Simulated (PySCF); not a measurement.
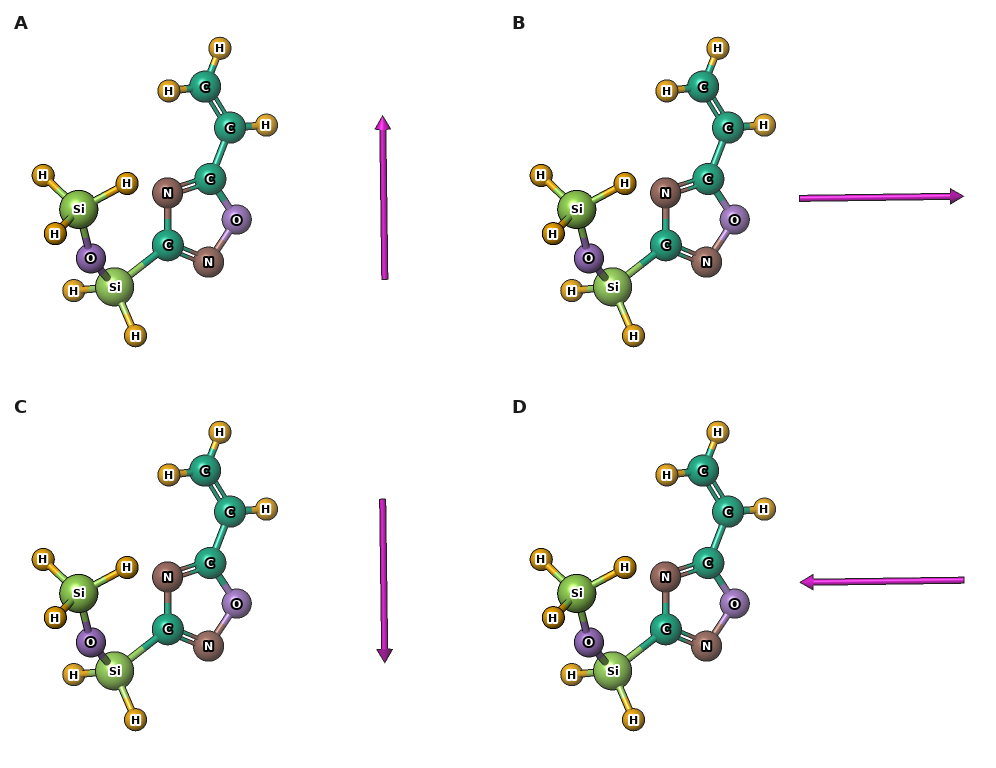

The same molecule four times, each with an arrow. The geometry was computed by an optimisation with GFN2-xTB. No frequency run is at hand to confirm it as a minimum. Method: PBE0/pcSseg-1, gas phase (PySCF 2.14.0).

**Which arrow points along the dipole moment, from the negative to the positive end?**

A. The dipole moment is 2.66 D.

The geometry is semi-empirical. Around Si such bond lengths and angles can be off by a tenth of an ångström or more and by several degrees, and values that hang on the shape move with them.

Time and hardware: the PBE0/pcSseg-1 NMR shielding run behind this (18 atoms in its input) needed 94 s (wall time) on one thread of Arm Neoverse N1, with a peak memory of 1 GiB. The host was shared with other jobs.
